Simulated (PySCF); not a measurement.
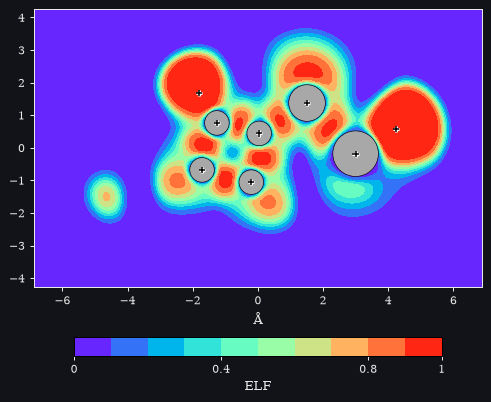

The electron localisation function on a plane through atoms (crosses mark nuclei in the plane; grey discs cover the cores).

Method: PySCF 2.14.0, PBE0/pcSseg-1, SCF density, gas phase, non-relativistic.

Candidates:
A. C₃H₈ClNSi₂ (SMILES N#C[SiH2][SiH2]CCCl)
B. C₄H₁₃FN₂Si₂
C. C₇H₁₀OSSi

Which candidate gave the map?

Candidate C: C₇H₁₀OSSi on the plane of atoms S7, C6 and C9, which holds C, S, Si and H. C–C (1.34 Å): the ELF peaks at about 0.90 between the atoms (a short, multiple covalent bond). C–S (1.74 Å): the ELF peaks at about 0.90 between the atoms, as expected for a covalent bond.

Timing: 3 timed runs behind this (PBE0/pcSseg-1 NMR shielding; inputs of 15 to 22 atoms) took 41 to 75 s of wall time each, on one thread of Arm Neoverse V1. The hosts were shared with other jobs.
